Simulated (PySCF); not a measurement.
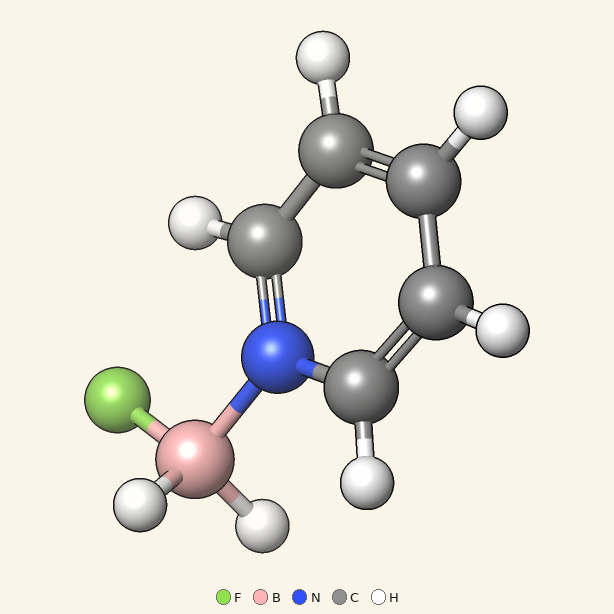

The geometry was computed by an optimisation with GFN2-xTB. No frequency run is at hand to confirm it as a minimum. Method: ωB97X-D/def2-SVPD, gas phase (PySCF 2.14.0). Excitations: vertical, linear response.

Computed properties:

The species is C₅H₇BFN (`F[BH2-][n+]1ccccc1`).
- dipole moment: 7.25 D
- HOMO energy (Kohn–Sham orbital): −8.98 eV
- LUMO energy (Kohn–Sham orbital): −0.37 eV
- HOMO–LUMO gap: 8.62 eV
- mean static polarisability: 80.0 bohr³
- lowest vertical singlet excitation: 4.77 eV
- its oscillator strength: 0.111
- brightest of the 8 lowest singlets: 5.96 eV
- its oscillator strength: 0.13

The geometry is semi-empirical. Around B such bond lengths and angles can be off by a tenth of an ångström or more and by several degrees, and values that hang on the shape move with them.

Cost: the TDDFT wB97X-D/def2-SVPD run behind this (15 atoms in its input) needed 1.7 min of wall time on one thread of Intel Xeon at 2.5 GHz, with a peak memory of 0.9 GiB. The host was shared, so the time is rough.
